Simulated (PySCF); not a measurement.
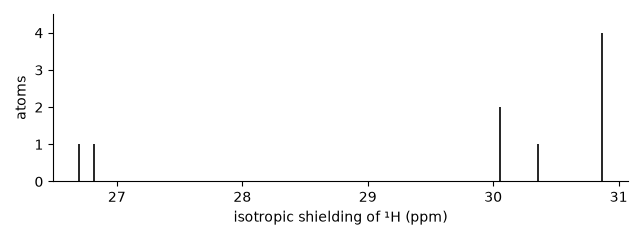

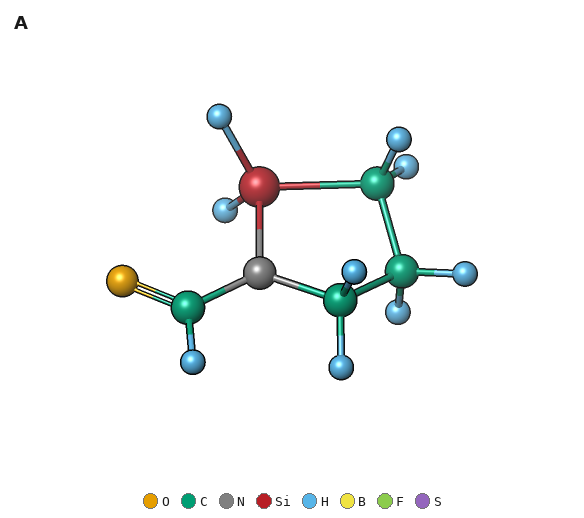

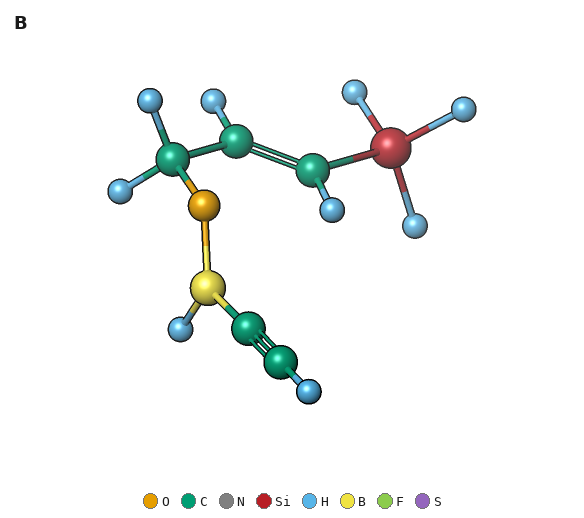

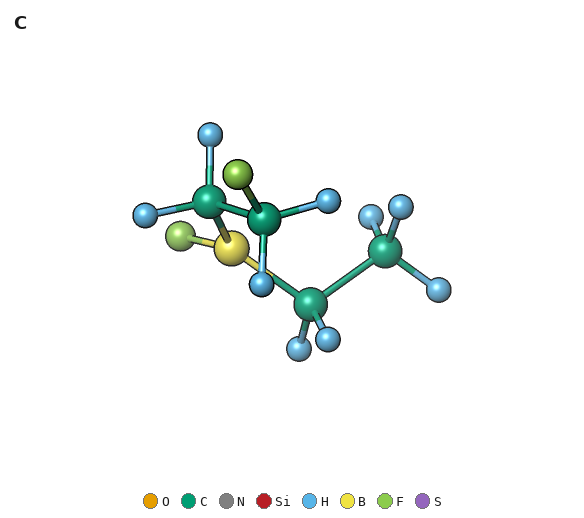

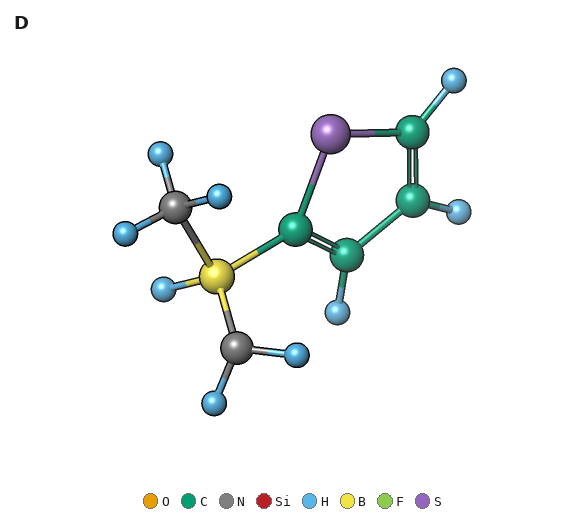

The sticks are computed shieldings of one of the molecules, for one fixed geometry (GFN2-xTB) with near-equal lines merged to their mean. Low shielding means a high chemical shift. Method: GIAO PBE0/pcSseg-1 NMR shielding, non-relativistic, gas phase (PySCF 2.14.0).

> Which molecule gives this pattern?

C, `CCB(F)CCF`. Its 9 H atoms give lines at 26.70, 26.82, 30.06 (2 atoms), 30.35, 30.86 (4 atoms) ppm.

The geometry is semi-empirical. Around B, Si such bond lengths and angles can be off by a tenth of an ångström or more and by several degrees, and values that hang on the shape move with them.

Time and hardware: 4 timed runs behind this (PBE0/pcSseg-1 NMR shielding; inputs of 16 to 17 atoms) took 16 to 37 s of wall time each, on one thread of Arm Neoverse V1 or Arm Neoverse V2. The hosts were shared with other jobs, which can slow a run.
